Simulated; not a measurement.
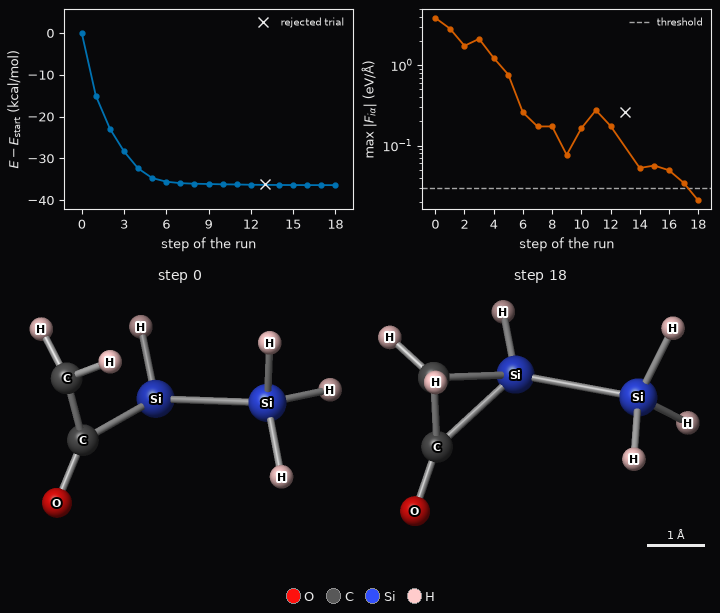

First and last geometry of a relaxation of C2H6OSi2 (coarse preliminary run), with the history of the run. A ball-and-stick model, seen at a tilt.

The start comes from a force field.

Level of theory: RKS PBE-D4/def2-SVP.

The input:
```yaml
crystal:
  periodic: [false, false, false]
  atoms:
    - {symbol: O, position_ang: [-2.495400, -0.961600, -0.193500]}
    - {symbol: C, position_ang: [-1.579800, -0.208800, -0.377200]}
    - {symbol: C, position_ang: [-1.464000, 1.162900, -0.128200]}
    - {symbol: Si, position_ang: [0.056800, -0.508000, -0.991800]}
    - {symbol: Si, position_ang: [1.523500, -0.759900, 0.706500]}
    - {symbol: H, position_ang: [-0.801900, 1.478200, 0.713200]}
    - {symbol: H, position_ang: [-1.354800, 1.828900, -0.965500]}
    - {symbol: H, position_ang: [0.569000, 0.298800, -2.129100]}
    - {symbol: H, position_ang: [0.984900, -1.583800, 1.860200]}
    - {symbol: H, position_ang: [2.764100, -1.386700, 0.226900]}
    - {symbol: H, position_ang: [1.862900, 0.582900, 1.298900]}
basis:
  gaussian: {orbitals: def2-SVP}
hamiltonian: {xc: pbe, dispersion: d4}
relax: {f_tol: 0.03, max_steps: 200}
```

Launched with:
```bash
dft run in.yaml --threads 4 --pin off --events-out ev --progress --plain --max-ram 10444MiB
```

**What do the curves and the structures tell?**

It converged. The atom that moves furthest after the best rigid fit is H11 (0.91 Å). Largest moves by element: H 0.91 Å, Si 0.56 Å, C 0.21 Å, O 0.19 Å. Among the contacts that change: C3–Si4 2.419 → 1.955 Å, C2–Si4 1.774 → 1.947 Å, C2–C3 1.399 → 1.483 Å, Si4–Si5 2.258 → 2.336 Å. Among the angles between lasting bonds that change: C3–C2–Si4 98.7° → 68.0°, O1–C2–Si4 130.7° → 148.8°, O1–C2–C3 130.6° → 139.5°. After 17 accepted moves (18 points after the start) the energy has fallen by 36.4 kcal/mol. Largest force component: 3.9 eV/Å at the start, 0.021 eV/Å at the end. The line search rejected the trial step at point 13 of the run, counted from 0. Cost: 20 s on 4 threads of Arm Neoverse V2 (shared host).
